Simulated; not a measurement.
# Work function of Al(110) under Se

RPBE in the unnamed code; the work function is that of the covered face.

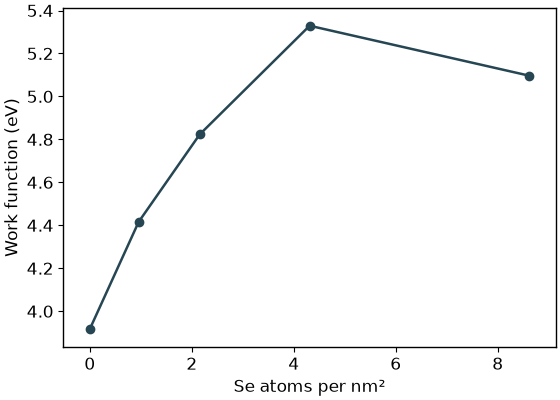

The clean face has 3.92 eV. With Se the work function rises to 5.33 eV at 4.3 per nm², and then falls again to 5.10 eV. Whether layers this dense form on the real surface isn't tested.

Values given without a source come from calculations.

Measured cost of this study's runs, whether or not they are used above (unnamed code, RPBE, cutoff 420 eV), all on 4 threads of Arm Neoverse V2, shared host:

| run | formula | atoms | k-mesh | wall time |
| --- | --- | --- | --- | --- |
| relaxation of atoms | Al | 5 | 8×10×1 | 5.9 s |
| relaxation of atoms | Al45Se | 46 | 3×4×1 | 7.2 min |
| relaxation of atoms and DOS | Al20Se | 21 | 4×5×1 | 2.4 min |
| relaxation of atoms and DOS | Al10Se | 22 | 4×5×1 | 2.2 min |
| relaxation of atoms | Al5Se | 6 | 8×10×1 | 26 s |
